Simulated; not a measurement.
**The 2H-MoSSe bilayer (2H stacking) between two gates**

Aim: screening and gap of the neutral 2H-MoSSe bilayer (2H stacking) between oppositely charged gates.

Main program and level: unnamed code; plane-wave DFT, PBE-D3(BJ), built-in PAW, in the first sound run; inputs show where later runs differ.

### Step 1. The starting structure

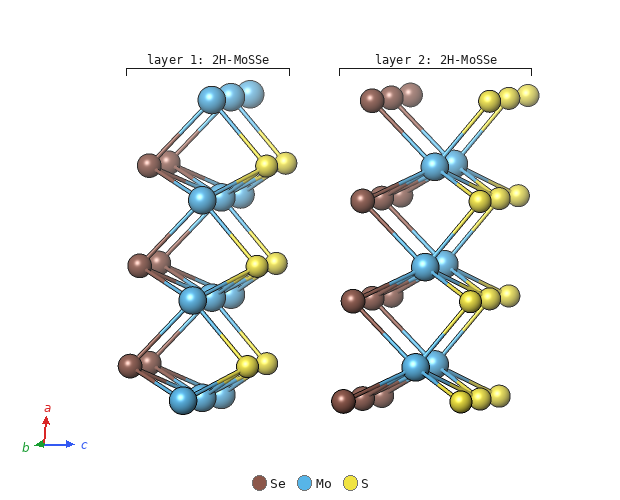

The cell as given, from the side, with the c axis across the page (selenium brown, molybdenum blue, sulfur yellow). 3×2×1 cells are drawn. Bonds to atoms that aren't drawn are left out. Some periodic images of atoms are drawn too.

The cell holds 6 atoms: 2 Se, 2 Mo and 2 S. Cell: a = 3.250 Å, b = 3.250 Å, c = 50.636 Å, α = 90.0°, β = 90.0°, γ = 120.0°. Regions: layer 1: 2H-MoSSe, 3 atoms (1 Se, 1 Mo and 1 S); layer 2: 2H-MoSSe, 3 atoms (1 Se, 1 Mo and 1 S). Vacuum lies along c.

### Step 2. Relaxation

The starting cell is a guess, so the in-plane lattice and the atoms are relaxed first, with the slab cut off from its images along the normal.

Input file input.yaml:

```yaml
crystal:
  lattice:
    - [3.25, 0.0, 0.0]
    - [-1.625, 2.8145825623, 0.0]
    - [0.0, 0.0, 50.6361427554]
  atoms:
    - { symbol: Se, position: [0.3333333333, 0.6666666667, 0.4028742888] }
    - { symbol: Mo, position: [0.0, 0.0, 0.4385884125] }
    - { symbol: S, position: [0.3333333333, 0.6666666667, 0.469883172] }
    - { symbol: Se, position: [0.0, 0.0, 0.530116828] }
    - { symbol: Mo, position: [0.3333333333, 0.6666666667, 0.5658309517] }
    - { symbol: S, position: [0.0, 0.0, 0.5971257112] }
  periodic: [true, true, false]
kpoints:
  mp_grid: { grid: [12, 12, 1] }
hamiltonian:
  xc: pbe
  dispersion: d3bj
scf:
  occupations: { method: fermi_dirac, width: 0.05 }
  convergence: { dr2_threshold: 1.0e-09 }
relax:
  f_tol: 0.004
  max_steps: 90
  cell: {}
output:
  write_potential: true
  write_density: true
  volumetric_format: npy
```

Command:

```sh
> dft run input.yaml --threads 4 --pin off --max-ram 8192MiB --backend cpu --events-out ev --progress --plain --runs-dir out
```

Numbers of over 12 decimals in the logs are rounded to 6 here.

What it wrote:

```text
Warning: relax.cell: scf.convergence.dr2_threshold = 1e-9 eV is looser than the 1.5248839739e-10 eV advised for a relaxation that steers and ends on the stress (1e-10 eV for each atom of the cell: 6, times the square of relax.cell.stress_2d_tol = 0.05 N/m over 19.8 Å (the atoms' height at the walk's start and 5 Å past either face), 2.521e-2 GPa, over a crystal's default 0.05). What an SCF threshold leaves in a stress goes as its square root, and in the free energy as the threshold itself, and one threshold admits the most on a small cell: [figures from the program's tests cut] Set scf.convergence.dr2_threshold to 1.5248839739e-10 eV or tighter. [rest of the remark cut]
Engine: dft, x86_64-unknown-linux-gnu
Pseudopotentials: kind: paw
Pseudopotential: Se, paw, valence charge 16, recommended cutoff 420 eV (normal), Se.paw
Pseudopotential: Mo, paw, valence charge 14, recommended cutoff 420 eV (normal), Mo.paw
Pseudopotential: S, paw, valence charge 6, recommended cutoff 420 eV (normal), S.paw
Functional definition: PBE
  parameter kappa = 0.804
  parameter beta = 0.066725
  exchange = pbe_x(kappa = kappa, mu = beta*pi^2/3)
  correlation = pbe_c(beta = beta)
Crystal: 6 atoms, lattice volume = 463.189 Å³
Basis set: ecut = 420 eV, 9229 PW (Γ), exchange–correlation on 48×48×720 points (8 copies of the dense FFT grid, shifted against one another)
Bands: 44, of which v1, the nominal top of the filled ones, is band 36 counted from 1 (35 counted from 0)
Symmetry: 6 space group operations
Space group: P3m1 (ITA 156), of the structure as read, at distance tolerance 7.7e-5 Å
k-points: 19 of 144 (time reversal used)
Non-local potential: Se, projectors of the file, l = 0: 2, l = 1: 2, l = 2: 3, l = 3: 1
Non-local potential: Mo, projectors of the file, l = 0: 3, l = 1: 2, l = 2: 2, l = 3: 1
Non-local potential: S, projectors of the file, l = 0: 2, l = 1: 2, l = 2: 2
PAW form: soft (Blöchl's): semilocal exchange-correlation on the pseudo side does not see the compensation charge
PAW one-centre angular grid: Se, 590 points (default); XC on 64 Gauss nodes
PAW one-centre angular grid: Mo, 590 points (default); XC on 64 Gauss nodes
PAW one-centre angular grid: S, 110 points (default); XC on 64 Gauss nodes
Initial density: superposition of atomic densities (neutral atoms: chi_scale 0, normalization atom), corrected by the library's trained network
Initial wavefunctions: pseudopotential atomic-orbital guess
Functional: x = pbe(κ = 0.804, μ = 0.219515), c = pbe(β = 0.066725)
SCF iter   1: F=—  HF=-22660.998130 eV  |F-HF|=—  |Δ(HF+E_count)|=         —  Δρ=3.48e-3  dr2=2.96e-1  ethr=1.77e-3  ⟨swp⟩=15.9  Hψ=5121  notcnv=0
preconditioner: auto → Resta (q_TF=auto, 2.001 Å⁻¹)  ε∞=2.9  [insulator: Δε(μ)=0.872 eV  Ē_g=7.557 eV  σ=0.050 eV  W_gap=1.00  n_scr=32 (ndim 8)  ℏωp=10.4 eV  f_vac=0.733  D(μ)=0.00/eV (n_scr^D=0)  ε∞_Penn≈2.9  vacuum switching on, ρ_ref=4.1e-3 e/Å³]
SCF iter   2: F=—  HF=-22661.037429 eV  |F-HF|=—  |Δ(HF+E_count)|=   3.93e-2  Δρ=4.14e-3  dr2=7.53e-1  ethr=4.12e-4  ⟨swp⟩=4.2  Hψ=1717  notcnv=0  defer=32  recentre
SCF iter   3: F=—  HF=-22660.983114 eV  |F-HF|=—  |Δ(HF+E_count)|=   5.43e-2  Δρ=1.74e-3  dr2=2.17e-2  ethr=4.12e-4  ⟨swp⟩=3.6  Hψ=1424  notcnv=0  defer=28
SCF iter   4: F=—  HF=-22660.986997 eV  |F-HF|=—  |Δ(HF+E_count)|=   3.88e-3  Δρ=5.92e-4  dr2=7.88e-3  ethr=3.02e-5  ⟨swp⟩=3.3  Hψ=1741  notcnv=0  defer=24
SCF iter   5: F=—  HF=-22660.986515 eV  |F-HF|=—  |Δ(HF+E_count)|=   4.82e-4  Δρ=2.24e-4  dr2=7.32e-4  ethr=1.09e-5  ⟨swp⟩=2.7  Hψ=1139  notcnv=0  defer=24
SCF iter   6: F=—  HF=-22660.986533 eV  |F-HF|=—  |Δ(HF+E_count)|=   1.79e-5  Δρ=1.48e-4  dr2=1.57e-4  ethr=1.02e-6  ⟨swp⟩=3.3  Hψ=1453  notcnv=0  defer=24
SCF iter   7: F=—  HF=-22660.986548 eV  |F-HF|=—  |Δ(HF+E_count)|=   1.51e-5  Δρ=9.93e-5  dr2=1.66e-4  ethr=2.17e-7  ⟨swp⟩=2.9  Hψ=1635  notcnv=0  defer=24
SCF iter   8: F=—  HF=-22660.986540 eV  |F-HF|=—  |Δ(HF+E_count)|=   8.92e-6  Δρ=2.97e-5  dr2=1.25e-5  ethr=2.17e-7  ⟨swp⟩=2.1  Hψ=1013  notcnv=0  defer=24
SCF iter   9: F=—  HF=-22660.986579 eV  |F-HF|=—  |Δ(HF+E_count)|=   3.99e-5  Δρ=2.06e-5  dr2=5.81e-6  ethr=1.74e-8  ⟨swp⟩=3.0  Hψ=1619  notcnv=0  defer=24
SCF iter  10: F=—  HF=-22660.986447 eV  |F-HF|=—  |Δ(HF+E_count)|=   1.32e-4  Δρ=5.67e-6  dr2=2.85e-7  ethr=8.06e-9  ⟨swp⟩=2.9  Hψ=1229  notcnv=0  defer=24
SCF iter  11: F=—  HF=-22660.986447 eV  |F-HF|=—  |Δ(HF+E_count)|=   3.21e-9  Δρ=2.61e-6  dr2=3.13e-8  ethr=3.96e-10  ⟨swp⟩=3.3  Hψ=1736  notcnv=0  defer=24
SCF iter  12: F=—  HF=-22660.986447 eV  |F-HF|=—  |Δ(HF+E_count)|=   4.15e-8  Δρ=7.91e-7  dr2=1.25e-8  ethr=4.35e-11  ⟨swp⟩=3.0  Hψ=1797  notcnv=0  defer=24
SCF iter  13: F=—  HF=-22660.986447 eV  |F-HF|=—  |Δ(HF+E_count)|=   3.79e-9  Δρ=7.53e-7  dr2=2.69e-8  ethr=1.74e-11  ⟨swp⟩=3.1  Hψ=1305  notcnv=0  defer=24
SCF iter  14: F=—  HF=-22660.986447 eV  |F-HF|=—  |Δ(HF+E_count)|=  7.20e-10  Δρ=2.98e-7  dr2=2.59e-9  ethr=1.74e-11  ⟨swp⟩=2.8  Hψ=1077  notcnv=0  defer=24
SCF iter  15: F=-22660.986447 eV  HF=-22660.986447 eV  |F-HF|=1.63e-9  |Δ(HF+E_count)|=  2.55e-11  Δρ=1.54e-7  dr2=3.26e-10  ethr=1.39e-12  ⟨swp⟩=11.8  Hψ=5911  notcnv=0
SCF 1 converged in 15 iterations: F = -22660.986447 eV  dr2 = 3.26e-10
  greatest PAW one-centre occupation: 1.000 electrons in one spin orbital (limit 2), on the Se atom at site 3 (counted from 0), in its partial waves of l = 2
relax step   1: F+E_penalty+E_count = -22660.98644727 eV  Δ(F+E_penalty+E_count) = +0.000e0 eV  max|allowed force component| = 1.547e0 eV/Å  Δτ_max = 0.0000 Å  P = -8.341 N/m  Ω = 463.189 Å³  fix = [c, alpha, beta]  reactions: c -0.000 N/m  (15 SCF iters, accepted)
Crystal: 6 atoms, lattice volume = 457.114 Å³
Basis set: ecut = 420 eV, 9073 PW (Γ), exchange–correlation on 48×48×720 points (8 copies of the dense FFT grid, shifted against one another)
Initial density: handed on by an earlier stage of this run
Initial wavefunctions: those handed on with the density
iter 1 solved again at ethr=4.07e-4 eV; its pass at ethr=3.10e-3 eV (dr2=2.93e-1 eV) is discarded
SCF iter   1: F=—  HF=-22661.017088 eV  |F-HF|=—  |Δ(HF+E_count)|=         —  Δρ=6.58e-3  dr2=3.01e-1  ethr=4.07e-4  ⟨swp⟩=2.0  Hψ=5541  notcnv=0
preconditioner: auto → Resta (q_TF=auto, 2.005 Å⁻¹)  ε∞=2.6  [insulator: Δε(μ)=0.416 eV  Ē_g=8.129 eV  σ=0.050 eV  W_gap=0.97  n_scr=32 (ndim 8)  ℏωp=10.4 eV  f_vac=0.741  D(μ)=0.02/eV (n_scr^D=0)  ε∞_Penn≈2.6  vacuum switching on, ρ_ref=4.8e-3 e/Å³]
SCF iter   2: F=—  HF=-22660.997088 eV  |F-HF|=—  |Δ(HF+E_count)|=   2.00e-2  Δρ=4.44e-3  dr2=1.99e-1  ethr=4.07e-4  ⟨swp⟩=3.7  Hψ=1657  notcnv=0
[...]
SCF iter   8: F=—  HF=-22661.249669 eV  |F-HF|=—  |Δ(HF+E_count)|=   1.28e-5  Δρ=1.88e-5  dr2=7.75e-6  ethr=2.58e-7  ⟨swp⟩=2.4  Hψ=1097  notcnv=0  defer=24
SCF iter   9: F=—  HF=-22661.249663 eV  |F-HF|=—  |Δ(HF+E_count)|=   5.79e-6  Δρ=1.53e-5  dr2=3.24e-6  ethr=1.08e-8  ⟨swp⟩=3.2  Hψ=1533  notcnv=0  defer=24
SCF iter  10: F=—  HF=-22661.249529 eV  |F-HF|=—  |Δ(HF+E_count)|=   1.35e-4  Δρ=4.38e-6  dr2=1.53e-7  ethr=4.50e-9  ⟨swp⟩=2.7  Hψ=1140  notcnv=0  defer=24
SCF iter  11: F=—  HF=-22661.249529 eV  |F-HF|=—  |Δ(HF+E_count)|=   1.14e-7  Δρ=1.77e-6  dr2=2.32e-8  ethr=2.12e-10  ⟨swp⟩=3.5  Hψ=1838  notcnv=0  defer=24
SCF iter  12: F=—  HF=-22661.249529 eV  |F-HF|=—  |Δ(HF+E_count)|=   3.26e-8  Δρ=7.84e-7  dr2=7.16e-9  ethr=3.23e-11  ⟨swp⟩=3.1  Hψ=1390  notcnv=0  defer=24
SCF iter  13: F=—  HF=-22661.249529 eV  |F-HF|=—  |Δ(HF+E_count)|=   5.88e-9  Δρ=4.59e-7  dr2=4.67e-9  ethr=9.94e-12  ⟨swp⟩=2.9  Hψ=1212  notcnv=0  defer=24
SCF iter  14: F=-22661.249529 eV  HF=-22661.249529 eV  |F-HF|=1.35e-9  |Δ(HF+E_count)|=  8.37e-10  Δρ=1.13e-7  dr2=8.16e-11  ethr=1.39e-12  ⟨swp⟩=10.7  Hψ=6710  notcnv=0
SCF 3 converged in 14 iterations: F = -22661.249529 eV  dr2 = 8.16e-11
relax step   3: F+E_penalty+E_count = -22661.24952867 eV  Δ(F+E_penalty+E_count) = -2.631e-1 eV  max|allowed force component| = 3.183e-1 eV/Å  Δτ_max = 0.0943 Å  P = -1.485 N/m  Ω = 453.978 Å³  energy of the carried Pulay correction = +2.614e-4 eV  fix = [c, alpha, beta]  reactions: c -0.000 N/m  (14 SCF iters, accepted)
[...]
relax step   4: F+E_penalty+E_count = -22661.26505273 eV  Δ(F+E_penalty+E_count) = -1.552e-2 eV  max|allowed force component| = 4.464e-2 eV/Å  Δτ_max = 0.0965 Å  P = +0.170 N/m  Ω = 452.894 Å³  energy of the carried Pulay correction = +2.926e-4 eV  fix = [c, alpha, beta]  reactions: c +0.000 N/m  (13 SCF iters, accepted)
[...]
relax step   5: F+E_penalty+E_count = -22661.26524624 eV  Δ(F+E_penalty+E_count) = -1.935e-4 eV  max|allowed force component| = 9.863e-3 eV/Å  Δτ_max = 0.0085 Å  P = +0.056 N/m  Ω = 452.988 Å³  energy of the carried Pulay correction = +2.899e-4 eV  fix = [c, alpha, beta]  reactions: c +0.000 N/m  (11 SCF iters, accepted)
[...]
relax step   6: F+E_penalty+E_count = -22661.26525084 eV  Δ(F+E_penalty+E_count) = -4.603e-6 eV  max|allowed force component| = 2.061e-3 eV/Å  Δτ_max = 0.0012 Å  P = +0.017 N/m  Ω = 453.049 Å³  energy of the carried Pulay correction = +2.881e-4 eV  fix = [c, alpha, beta]  reactions: c +0.000 N/m  (8 SCF iters, accepted)
Initial wavefunctions: pseudopotential atomic-orbital guess (no wavefunctions were taken with the density)
iter 1 solved again at ethr=8.36e-8 eV; its pass at ethr=3.10e-3 eV (dr2=6.02e-5 eV) is discarded
SCF iter   1: F=—  HF=-22661.265131 eV  |F-HF|=—  |Δ(HF+E_count)|=         —  Δρ=1.48e-5  dr2=1.46e-7  ethr=8.36e-8  ⟨swp⟩=6.8  Hψ=9739  notcnv=0
preconditioner: auto → Resta (q_TF=auto, 2.008 Å⁻¹)  ε∞=2.7  [insulator: Δε(μ)=0.871 eV  Ē_g=7.963 eV  σ=0.050 eV  W_gap=1.00  n_scr=32 (ndim 8)  ℏωp=10.5 eV  f_vac=0.741  D(μ)=0.00/eV (n_scr^D=0)  ε∞_Penn≈2.7  vacuum switching on, ρ_ref=4.6e-3 e/Å³]
SCF iter   2: F=—  HF=-22661.264942 eV  |F-HF|=—  |Δ(HF+E_count)|=   1.89e-4  Δρ=7.44e-6  dr2=3.59e-8  ethr=2.03e-10  ⟨swp⟩=4.3  Hψ=2315  notcnv=0
SCF iter   3: F=—  HF=-22661.264942 eV  |F-HF|=—  |Δ(HF+E_count)|=   3.23e-8  Δρ=1.62e-6  dr2=2.04e-8  ethr=4.99e-11  ⟨swp⟩=2.8  Hψ=1640  notcnv=0
SCF iter   4: F=—  HF=-22661.264942 eV  |F-HF|=—  |Δ(HF+E_count)|=   1.35e-9  Δρ=8.90e-7  dr2=2.34e-8  ethr=2.83e-11  ⟨swp⟩=3.0  Hψ=1368  notcnv=0
SCF iter   5: F=—  HF=-22661.264942 eV  |F-HF|=—  |Δ(HF+E_count)|=  8.73e-10  Δρ=4.18e-7  dr2=4.27e-9  ethr=2.83e-11  ⟨swp⟩=1.8  Hψ=998  notcnv=0
SCF iter   6: F=-22661.264942 eV  HF=-22661.264942 eV  |F-HF|=1.26e-9  |Δ(HF+E_count)|=  2.11e-10  Δρ=1.45e-7  dr2=3.53e-10  ethr=1.39e-12  ⟨swp⟩=13.4  Hψ=7078  notcnv=0
SCF 7 converged in 6 iterations: F = -22661.264942 eV  dr2 = 3.53e-10
relax step   7: F+E_penalty+E_count = -22661.26494235 eV  Δ(F+E_penalty+E_count) = +3.085e-4 eV  max|allowed force component| = 2.017e-3 eV/Å  Δτ_max = 0.0000 Å  P = +0.020 N/m  Ω = 453.049 Å³  fix = [c, alpha, beta]  reactions: c +0.000 N/m  stress off target by 2.01e-2 N/m on what of the cell is left free  SCF on the basis re-selected at this cell (its energy is not comparable with the rows above)  (6 SCF iters)
basis re-selected at this cell: Δ(F+E_penalty+E_count) = +3.085e-4 eV, ΔP = +0.003 N/m vs the last step (what re-selecting the basis moved, of the pressure what is left beyond the Pulay correction that the steps carried, after the strain that the cell walked since its last selection, with what the two solves' SCF thresholds leave and, on support functions, any second-order correction that the steps lacked; it is no m [...]
SCF converged after 6 iterations
Free energy (F): -22661.264942 eV
Harris-Foulkes:  -22661.264942 eV  (|F-HF|=1.26e-9)
Internal energy: -22661.264933 eV  (E = F + TS)
E sigma→0 (E₀):  -22661.264937 eV
Entropy (-TS):   -0.000010 eV (-0.002 meV/atom)
Fermi energy:    -4.750015 eV
--- Per-component energies (eV) ---
  E_band       = -2194.020196
  E_kinetic    = 1336.644645
  E_local      = -468542.138742  (includes V_loc(G=0)·N_el)
  E_nonlocal   = -848.866234
  E_hartree    = 233276.167917
  E_xc         = -771.858065
  E_vxc        = -832.346122  (∫ρ·V_xc dr)
  E_paw        = -11425.584033  (= ΣΔE_a)
  E_vpaw       = 140.348528  (= ΣTr[D̂ρ^β])
  E_aug_tail   = -0.001111  (compensation charges beyond the density's cutoff)
  E_ewald      = 224316.732485
  E_disp       = -2.361793  (pairwise vdW)
  E_smearing   = -0.000010  (= −TS)
  E_closure    = -0.000000  (closes the sum)
  Σ components = -22661.264942   (vs F -22661.264942, Δ=0.00e0)
--- Forces (eV/Å), atoms counted from 1 ---
  atom   1  Se     0.00000000    -0.00000000     0.00201762
  atom   2  Mo     0.00000000    -0.00000000    -0.00138930
  atom   3  S      0.00000000    -0.00000000    -0.00089623
  atom   4  Se     0.00000000     0.00000000     0.00169461
  atom   5  Mo     0.00000000     0.00000000    -0.00049102
  atom   6  S      0.00000000     0.00000000    -0.00093071
  max |Σ_I F_I| component: 4.97e-6 eV/Å
--- 2D stress c σ (N/m, compression-positive) ---
        0.020058       0.000000      -0.000000
        0.000000       0.020058      -0.000000
       -0.000000      -0.000000       0.000000
  P = ½ c Tr σ = 0.0201 N/m
--- Band table (eV; the first three rows and the last of 19) ---
  k-point 0: bands = [... 32 lower, -6.4407, -6.4407, -5.7631, -5.1394, -3.0790, -3.0790, -2.7207, -2.7207, ... 4 higher]
  k-point 1: bands = [... 32 lower, -6.5799, -6.4628, -5.7312, -5.2625, -3.2323, -3.0846, -3.0099, -2.7699, ... 4 higher]
  k-point 2: bands = [... 32 lower, -6.8139, -6.5518, -5.9865, -5.5850, -3.7703, -3.3210, -3.2511, -2.8889, ... 4 higher]
  k-point 18: bands = [... 32 lower, -7.9267, -7.4348, -5.9527, -5.3106, -4.2623, -3.6183, -3.2697, -2.5702, ... 4 higher]
  the weakly bound empty levels are not read free of the cell's end (no_gap_told)
--- Relaxed structure (6 steps of the walk, 5 accepted, 1 SCFs on fresh bases) ---
  F+E_penalty+E_count = -22661.26494235 eV   max|allowed force component| = 2.017e-3 eV/Å   (the final SCF, on the basis selected at the relaxed cell)
  cell:  # Å, volume = 453.0488 Å³
    - [3.214230, -2.647544897350273e-18, 0]
    - [-1.607115, 2.783604, 0]
    - [0, 0, 50.6361427554]
  atoms:
    - { symbol: Se, position: [0.333333, 0.666667, 0.406769] }
    - { symbol: Mo, position: [-2.2397312301044575e-18, -2.775557561562891e-17, 0.440531] }
    - { symbol: S, position: [0.333333, 0.666667, 0.470802] }
    - { symbol: Se, position: [7.029890311452354e-19, -2.775557561562891e-17, 0.529507] }
    - { symbol: Mo, position: [0.333333, 0.666667, 0.563258] }
    - { symbol: S, position: [4.120139184967476e-18, -2.775557561562891e-17, 0.593553] }
```

Run time: 2 min. Hardware: 4 threads of Intel Xeon Platinum 8259CL at 2.50GHz (Skylake/Cascade Lake), shared host; peak memory 1.1 GiB.

Step by step:

```tsv
step	energy less that of the first step (eV)	largest force component (eV/Å)	volume (Å³)
1	0.0000	1.5474	463.19
2	0.0174	2.2712	457.11
3	-0.2631	0.3183	453.98
4	-0.2786	0.0446	452.89
5	-0.2788	0.0099	452.99
6	-0.2788	0.0021	453.05
7*	-0.2785	0.0020	453.05
```

Relaxation steps marked * repeat the geometry before them on a plane-wave basis chosen anew for their cell, so energy and pressure can jump there. Relaxation step 2 was tried and not accepted.

Forces are held to the 6 operations that the run works with; a distortion that breaks them can't arise in this run.

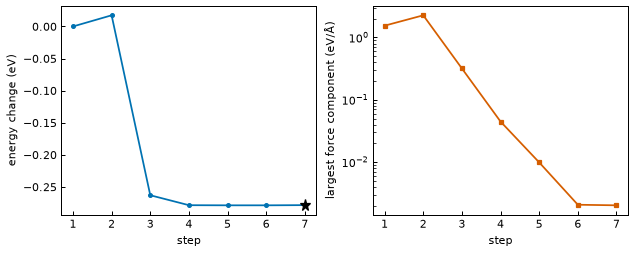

Energy and largest force along the relaxation. Stars mark steps on a basis chosen anew.

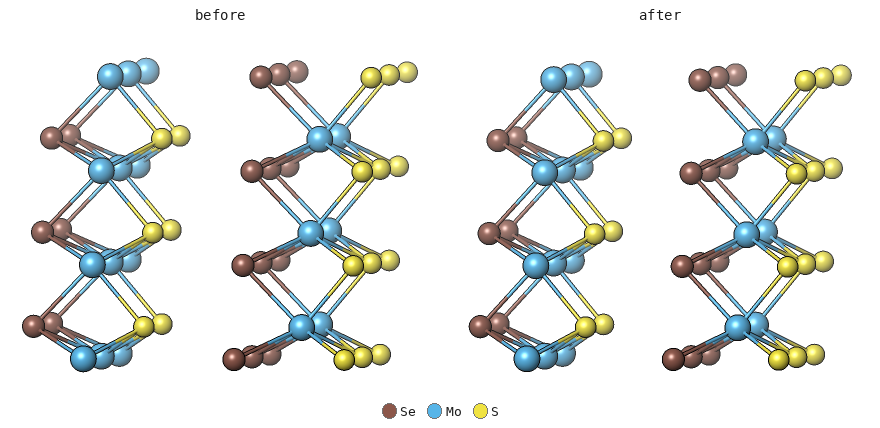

The structure before and after the relaxation, drawn at the same scale. Bonds to atoms that aren't drawn are left out.

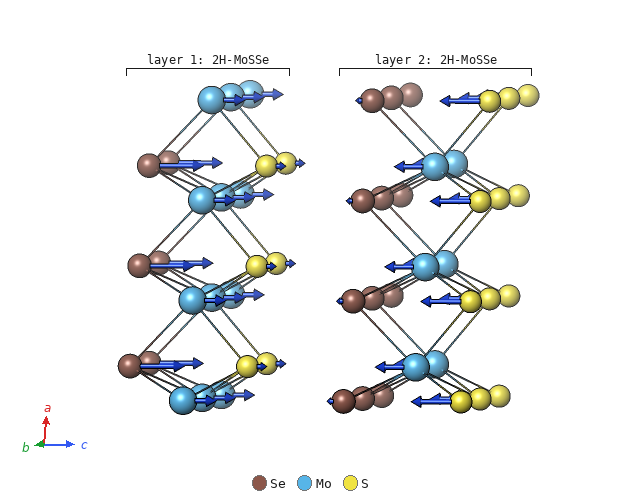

Displacements in the relaxation, exaggerated, measured against the changing cell; the longest in the cell stands for 0.20 Å. Bonds to atoms that aren't drawn are left out. 3×2×1 cells are drawn. Some periodic images of atoms are drawn too.

```tsv
cell as run	before	after	change
a (Å)	3.250	3.214	-1.1 %
b (Å)	3.250	3.214	-1.1 %
```

The atoms that moved most (Å, along periodic axes as changes of fractional coordinates times the final cell, across vacuum about the mean position):

```tsv
atom	dx	dy	dz	length
Se1	0.000	0.000	0.197	0.197
S6	0.000	0.000	-0.181	0.181
Mo5	0.000	0.000	-0.130	0.130
Mo2	0.000	0.000	0.098	0.098
S3	0.000	0.000	0.047	0.047
Se4	0.000	0.000	-0.031	0.031
```

Final coordinates:

```xyz
6
Lattice="3.2142 0.0000 0.0000 -1.6071 2.7836 0.0000 0.0000 0.0000 50.6361" Properties=species:S:1:pos:R:3
Se    0.0000    1.8557   20.5972
Mo    0.0000    0.0000   22.3068
S     0.0000    1.8557   23.8396
Se    0.0000    0.0000   26.8122
Mo    0.0000    1.8557   28.5212
S     0.0000    0.0000   30.0552
```

The lattice constant a goes from 3.250 to 3.214 Å.

(Continued in part 2 of 3.)

[Logs are printed without paths, hosts, clocks, repeated set-up lines and the standing remarks that a program may print on its own settings, such as how far it seeks lower states.]

[Hosts, paths, dates, database ids (printed as entryN), source tags and the programs' standing remarks are cut or masked in the printed files.]

[Maps of the electrostatic potential energy from the program leave out the sawtooth potential of an applied field or a dipole correction, so their vacuum need not be flat; planar profiles and work functions include it.]
